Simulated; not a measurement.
# Cooling Ta2O5 (98 atoms) from the melt by DFT dynamics, part 5 of 7

Wanted: the structure of Ta2O5 (98 atoms) in the melt and after a fast quench.

Kohn-Sham DFT, r2SCAN, PAW (set soft_2), plane waves.

The cell: 70 O and 28 Ta. Only the Γ point is sampled, in a cell whose shortest periodic width is 11 Å. No spin–orbit coupling is included.

So far, density (g/cm³): step 5 (structure statistics late in the run) 7.49; step 8 (structure statistics late in the run) 7.49.

## (9) Cell and atoms relaxed

The cell is relaxed with the atoms, since the starting lattice needn't suit this functional.

input.yaml reads:

```yaml
crystal:
  lattice:
    - [11.1116, 0.0, 0.0]
    - [0.0, 11.1116, 0.0]
    - [0.0, 0.0, 11.1116]
  atoms:
    - { symbol: O, position: [0.07474, 0.84327, 0.71633] }
    - { symbol: O, position: [0.53898, 0.9609, 0.28498] }
    - { symbol: O, position: [0.47863, 0.44197, 0.23067] }
    - { symbol: O, position: [0.46725, 0.99758, 0.51984] }
    [... 88 atom lines left out ...]
    - { symbol: Ta, position: [0.01239, 0.68543, 0.26086] }
    - { symbol: Ta, position: [0.78438, 0.52089, 0.393] }
    - { symbol: Ta, position: [0.8584, 0.45776, 0.07937] }
    - { symbol: Ta, position: [0.14819, 0.3627, 0.96256] }
    - { symbol: Ta, position: [0.9112, 0.94712, 0.05113] }
    - { symbol: Ta, position: [0.43823, 0.85107, 0.86231] }
kpoints:
  mp_grid: { grid: [1, 1, 1] }
hamiltonian:
  xc: r2scan
scf:
  occupations: { method: fermi_dirac, width: 0.05 }
output:
  forces: true
relax:
  f_tol: 0.05
  max_steps: 150
  cell: {}
```

Started as:

```
$ dft run input.yaml --threads 32 --pin off --max-ram 143360MiB --backend cuda --events-out ev --progress --plain --runs-dir out
```

Numbers of over 12 decimals in the logs are rounded to 6 here.

The program printed:

```text
[...]
Crystal: 98 atoms, lattice volume = 1371.923 Å³
Basis set: ecut = 500 eV, 34889 PW (Γ), exchange–correlation on 360×360×360 points (64 copies of the dense FFT grid, shifted against one another)
Bands: 490, of which v1, the nominal top of the filled ones, is band 392 counted from 1 (391 counted from 0)
Symmetry: 1 space group operations
[...]
k-points: 1
[...]
SCF iter   1: F=—  HF=-318344.406525 eV  |F-HF|=—  |Δ(HF+E_count)|=         —  Δρ=1.15e-2  dr2=2.08e0  dr2_τ=6.61e0  ethr=1.77e-3  ⟨swp⟩=6.0  Hψ=1828  notcnv=0  defer=36
[...]
SCF iter   4: F=—  HF=-318345.603042 eV  |F-HF|=—  |Δ(HF+E_count)|=   7.86e-3  Δρ=6.19e-4  dr2=4.72e-3  dr2_τ=8.30e-4  ethr=8.45e-6  ⟨swp⟩=2.0  Hψ=613  notcnv=0  defer=57
[...]
SCF iter  11: F=-318345.603885 eV  HF=-318345.603885 eV  |F-HF|=7.82e-8  |Δ(HF+E_count)|=   1.36e-7  Δρ=1.57e-6  dr2=5.38e-8  dr2_τ=4.05e-9  ethr=1.28e-11  ⟨swp⟩=3.0  Hψ=1656  notcnv=0
SCF 1 converged in 11 iterations: F = -318345.603885 eV  dr2 = 5.38e-8
[...]
relax step   1: F+E_penalty+E_count = -318345.60388548 eV  Δ(F+E_penalty+E_count) = +0.000e0 eV  max|allowed force component| = 2.026e0 eV/Å  Δτ_max = 0.0000 Å  P = -2.190 GPa  Ω = 1371.923 Å³  (11 SCF iters, dr2 threshold 1.00e-7 eV, accepted)
[... from here on, the SCF cycles and remarks between the steps are left out ...]
relax step   5: F+E_penalty+E_count = -318349.78386298 eV  Δ(F+E_penalty+E_count) = -1.177e-1 eV  max|allowed force component| = 4.671e-1 eV/Å  Δτ_max = 0.2000 Å  P = +0.038 GPa  Ω = 1343.902 Å³  energy of the carried Pulay correction = +1.354e-2 eV  (8 SCF iters, dr2 threshold 9.80e-6 eV, accepted)
relax step   9: F+E_penalty+E_count = -318349.91962907 eV  Δ(F+E_penalty+E_count) = -2.078e-4 eV  max|allowed force component| = 6.167e-1 eV/Å  Δτ_max = 0.0773 Å  P = -0.043 GPa  Ω = 1344.937 Å³  energy of the carried Pulay correction = +1.304e-2 eV  (7 SCF iters, dr2 threshold 9.80e-6 eV, accepted)
relax step  13: F+E_penalty+E_count = -318350.00574100 eV  Δ(F+E_penalty+E_count) = -9.669e-3 eV  max|allowed force component| = 4.277e-1 eV/Å  Δτ_max = 0.1707 Å  P = -0.288 GPa  Ω = 1349.735 Å³  energy of the carried Pulay correction = +1.070e-2 eV  (9 SCF iters, dr2 threshold 2.05e-6 eV, accepted)
relax step  17: F+E_penalty+E_count = -318350.63330383 eV  Δ(F+E_penalty+E_count) = -6.856e-2 eV  max|allowed force component| = 1.536e-1 eV/Å  Δτ_max = 0.2000 Å  P = -0.041 GPa  Ω = 1361.943 Å³  energy of the carried Pulay correction = +4.791e-3 eV  (8 SCF iters, dr2 threshold 2.84e-6 eV, accepted)
relax step  21: F+E_penalty+E_count = -318350.65676291 eV  Δ(F+E_penalty+E_count) = +1.482e-3 eV  max|allowed force component| = 9.650e-2 eV/Å  Δτ_max = 0.0577 Å  P = +0.020 GPa  Ω = 1362.488 Å³  energy of the carried Pulay correction = +4.528e-3 eV  (9 SCF iters, dr2 threshold 2.95e-7 eV, rejected (line search))
relax step  22: F+E_penalty+E_count = -318350.66268632 eV  Δ(F+E_penalty+E_count) = -4.442e-3 eV  max|allowed force component| = 2.329e-2 eV/Å  Δτ_max = 0.0288 Å  P = -0.002 GPa  Ω = 1363.305 Å³  energy of the carried Pulay correction = +4.135e-3 eV  (11 SCF iters, accepted)
relax step  23: F+E_penalty+E_count = -318350.65417637 eV  Δ(F+E_penalty+E_count) = +8.510e-3 eV  max|allowed force component| = 2.324e-2 eV/Å  Δτ_max = 0.0000 Å  P = +0.006 GPa  Ω = 1363.305 Å³  stress off target by 1.55e-2 GPa  SCF on the basis re-selected at this cell (its energy is not comparable with the rows above)  (7 SCF iters)
basis re-selected at this cell: Δ(F+E_penalty+E_count) = +8.510e-3 eV, ΔP = +0.008 GPa vs the last step (what re-selecting the basis moved, of the pressure what is left beyond the Pulay correction that the steps carried, after the strain that the cell walked since its last selection, [...]
SCF converged after 7 iterations
Free energy (F): -318350.654176 eV
[...]
Internal energy: -318350.654176 eV  (E = F + TS)
E sigma→0 (E₀):  -318350.654176 eV
Fermi energy:    8.245922 eV
[...]
--- Forces (eV/Å), atoms counted from 1 ---
[... 98 lines of forces left out ...]
  max |Σ_I F_I| component: 3.25e-5 eV/Å
--- Stress (GPa, compression-positive) ---
        0.001018       0.005784      -0.006461
        0.005788       0.006691       0.005081
       -0.006460       0.005080       0.011718
  P = ⅓ Tr σ = 0.0065 GPa (0.065 kbar)
--- Band table (eV) ---
[... left out ...]
--- Relaxed structure (22 steps of the walk, 20 accepted, 1 SCFs on fresh bases) ---
  F+E_penalty+E_count = -318350.65417637 eV   max|allowed force component| = 2.324e-2 eV/Å   (the final SCF, on the basis selected at the relaxed cell)
  cell:  # Å, volume = 1363.3048 Å³
    - [11.032956, -0.028349, 0.169157]
    - [-0.028349, 11.027945, -0.367834]
    - [0.169157, -0.367834, 11.219769]
  atoms:
[... 98 atom lines left out ...]
```

Wall time 23 s (1 × NVIDIA GB200 with 32 threads of Arm Neoverse V2, shared host); peak memory 1.6 GiB; 2.1 min of CPU time.

That memory is the host's.

The program notes that the band table was not solved further than the SCF left it.

The steps of the relaxation (22 of 23):

| step | energy less that of the first step (eV) | largest force component (eV/Å) | pressure (GPa) | volume (Å³) |
| --- | --- | --- | --- | --- |
| 1 | 0.0000 | 2.0263 | -2.19 | 1371.92 |
| 2 | -2.9224 | 1.3308 | -0.08 | 1350.80 |
| 3 | -3.8630 | 0.5220 | 0.09 | 1344.10 |
| 4 | -4.0623 | 0.4879 | -0.06 | 1346.61 |
| 5 | -4.1800 | 0.4671 | 0.04 | 1343.90 |
| 6 | -4.2753 | 0.3826 | 0.04 | 1343.34 |
| 7 | -4.3122 | 0.1407 | -0.03 | 1343.97 |
| 8 | -4.3155 | 0.4075 | 0.17 | 1343.81 |
| 9 | -4.3157 | 0.6167 | -0.04 | 1344.94 |
| 10 | -4.3352 | 0.2792 | -0.04 | 1347.99 |
| 11 | -4.3645 | 0.1445 | 0.07 | 1346.67 |
| 13 | -4.4019 | 0.4277 | -0.29 | 1349.74 |
| 14 | -4.4691 | 0.5731 | -0.11 | 1349.20 |
| 15 | -4.7765 | 0.4466 | 0.12 | 1352.75 |
| 16 | -4.9609 | 0.2132 | 0.03 | 1357.05 |
| 17 | -5.0294 | 0.1536 | -0.04 | 1361.94 |
| 18 | -5.0291 | 0.6739 | 0.06 | 1362.44 |
| 19 | -5.0449 | 0.1382 | 0.00 | 1362.21 |
| 20 | -5.0544 | 0.0687 | -0.03 | 1363.97 |
| 21 | -5.0529 | 0.0965 | 0.02 | 1362.49 |
| 22 | -5.0588 | 0.0233 | 0.00 | 1363.30 |
| 23* | -5.0503 | 0.0232 | 0.01 | 1363.30 |

Relaxation steps marked * repeat the geometry before them on a plane-wave basis chosen anew for their cell, so energy and pressure can jump there. Other such steps can lie between the rows shown. Relaxation steps 18, 21 were tried and not accepted.

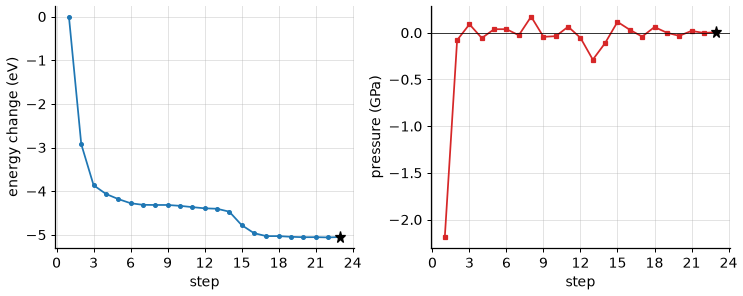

Energy and pressure along the relaxation. Stars mark steps on a basis chosen anew.

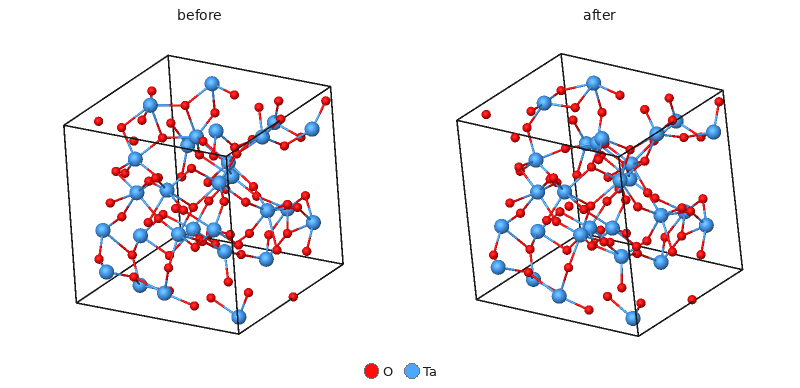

Before and after, at one scale. Bonds to atoms that aren't drawn are left out.

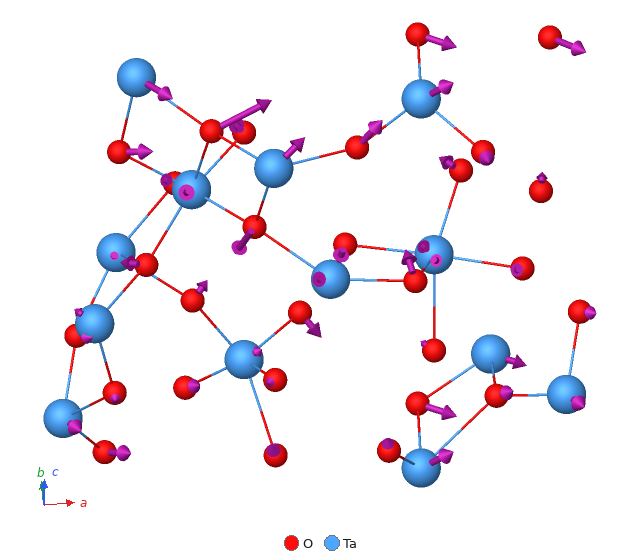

Displacements in the relaxation, exaggerated, measured against the changing cell; the longest in the cell stands for 1.01 Å. Drawn is a slice 4 Å thick, seen at a slant to the ac plane. Bonds to atoms that aren't drawn are left out.

| cell as run | before | after | change |
| --- | --- | --- | --- |
| a (Å) | 11.112 | 11.034 | -0.7 % |
| b (Å) | 11.112 | 11.034 | -0.7 % |
| c (Å) | 11.112 | 11.227 | +1.0 % |
| α (°) | 90.00 | 93.79 | +4.2 % |
| β (°) | 90.00 | 88.25 | -1.9 % |
| γ (°) | 90.00 | 90.32 | +0.4 % |
| volume (Å³/atom) | 14.00 | 13.91 | -0.6 % |

The atoms that moved most (Å, as changes of fractional coordinates times the final cell):

| atom | dx | dy | dz | length |
| --- | --- | --- | --- | --- |
| O70 | 0.910 | 0.361 | 0.228 | 1.005 |
| O64 | -0.207 | 0.943 | -0.019 | 0.965 |
| O20 | -0.260 | 0.316 | -0.801 | 0.900 |
| O15 | -0.284 | 0.728 | -0.378 | 0.868 |
| O25 | -0.226 | 0.272 | 0.645 | 0.736 |
| Ta91 | 0.023 | -0.493 | -0.544 | 0.735 |
| O16 | 0.090 | -0.421 | -0.554 | 0.702 |
| O50 | 0.468 | -0.488 | 0.144 | 0.691 |

The relaxation changed the energy by -51.5 meV/atom, and atoms moved by 0.41 Å r.m.s., 1.0 Å at most.

## (10) Structure statistics after relaxation

Density 7.54 g/cm³, 13.91 Å³ an atom.

Pair distribution functions g(r), in bins of 0.2 Å:

| r (Å) | total | O-O | O-Ta | Ta-Ta |
| --- | --- | --- | --- | --- |
| 1.70 | 0.14 | 0.00 | 0.35 | 0.00 |
| 1.90 | 2.75 | 0.00 | 6.75 | 0.00 |
| 2.10 | 1.50 | 0.00 | 3.67 | 0.00 |
| 2.30 | 0.30 | 0.12 | 0.59 | 0.00 |
| 2.50 | 0.84 | 1.62 | 0.05 | 0.00 |
| 2.70 | 1.52 | 2.91 | 0.07 | 0.00 |
| 2.90 | 1.21 | 2.30 | 0.07 | 0.16 |
| 3.10 | 0.64 | 1.03 | 0.11 | 0.83 |
| 3.30 | 0.65 | 0.78 | 0.35 | 1.38 |
| 3.50 | 0.71 | 0.69 | 0.49 | 1.91 |
| 3.70 | 1.09 | 0.70 | 1.21 | 2.93 |
| 3.90 | 1.12 | 0.92 | 1.15 | 2.33 |
| 4.10 | 0.98 | 0.76 | 1.34 | 0.50 |
| 4.30 | 1.01 | 0.55 | 1.74 | 0.22 |
| 4.50 | 1.08 | 0.90 | 1.46 | 0.34 |
| 4.70 | 1.06 | 0.97 | 1.25 | 0.74 |
| 4.90 | 1.05 | 1.12 | 1.04 | 0.58 |
| 5.10 | 1.00 | 1.21 | 0.72 | 1.06 |
| 5.30 | 1.12 | 1.26 | 0.88 | 1.48 |

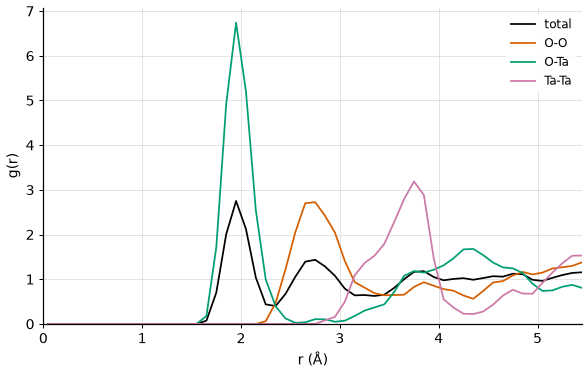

Pair distribution functions, lightly smoothed.

Bonds by pair of elements; cutoffs follow the first minimum of g(r), held within bounds set by covalent radii, and pairs that aren't listed don't count as bonded:

| pair A-B | cutoff (Å) | bonds | mean length (Å) | spread (Å) | shortest (Å) | B about A | A about B |
| --- | --- | --- | --- | --- | --- | --- | --- |
| O-Ta | 2.76 | 162 | 1.99 | 0.126 | 1.78 | 2.31 | 5.79 |

How many atoms have how many bonded neighbours:

| element | mean | 2 | 3 | 5 | 6 | 7 |
| --- | --- | --- | --- | --- | --- | --- |
| O | 2.31 | 48 | 22 | 0 | 0 | 0 |
| Ta | 5.79 | 0 | 0 | 10 | 14 | 4 |

Bond angles, per cent of each kind in bins of 5°:

| angle (°) | O-Ta-O | Ta-O-Ta |
| --- | --- | --- |
| 60–65 | 0.5 | 0.0 |
| 65–70 | 2.0 | 0.0 |
| 70–75 | 8.1 | 0.0 |
| 75–80 | 7.9 | 0.0 |
| 80–85 | 8.1 | 0.0 |
| 85–90 | 13.5 | 0.0 |
| 90–95 | 11.9 | 0.0 |
| 95–100 | 6.3 | 6.1 |
| 100–105 | 7.9 | 10.5 |
| 105–110 | 4.3 | 10.5 |
| 110–115 | 3.0 | 9.7 |
| 115–120 | 2.5 | 2.6 |
| 120–125 | 1.3 | 4.4 |
| 125–130 | 2.0 | 9.7 |
| 130–135 | 1.8 | 7.0 |
| 135–140 | 2.0 | 7.0 |
| 140–145 | 2.0 | 7.0 |
| 145–150 | 2.8 | 6.1 |
| 150–155 | 3.5 | 5.3 |
| 155–160 | 2.8 | 4.4 |
| 160–165 | 2.0 | 4.4 |
| 165–170 | 1.0 | 4.4 |
| 170–175 | 2.5 | 0.9 |

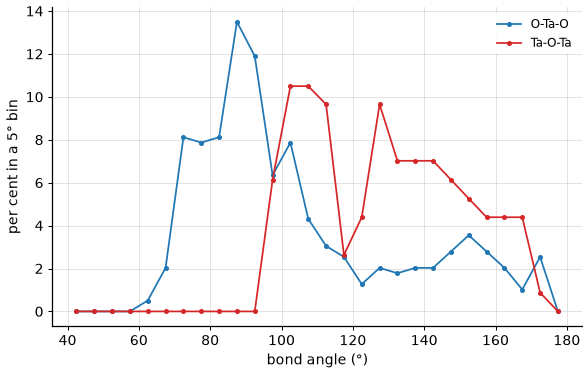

Distributions of the most common bond angles.

Bond angles (no mean is given where the spread exceeds 20°):

| angle | count | mean (°) | spread (°) |
| --- | --- | --- | --- |
| O-Ta-O | 394 | - | - |
| Ta-O-Ta | 114 | - | - |

Bond length by coordination (bonds to H left out):

| element | coordination | atoms | mean bond length (Å) |
| --- | --- | --- | --- |
| O | 2 | 48 | 1.93 |
| O | 3 | 22 | 2.09 |
| Ta | 5 | 10 | 1.93 |
| Ta | 6 | 14 | 2.01 |
| Ta | 7 | 4 | 2.06 |

For some of the pairs, g(r) has its first main peak near 2.8 Å (O-O), 1.9 Å (O-Ta) and 3.7 Å (Ta-Ta). With the cutoffs above, 69 % of O atoms have 2 and 50 % of Ta atoms have 6 bonded neighbours. Bonds at O atoms with 2 neighbours average 1.93 Å, against 2.09 Å at those with 3.

[end of part 5 of 7]

[Logs are printed without paths, hosts, clocks, repeated set-up lines and the standing remarks that a program may print on its own settings, such as how far it seeks lower states.]

[Hosts, paths, dates, database ids (printed as entryN), source tags and the programs' standing remarks are cut or masked in the printed files.]
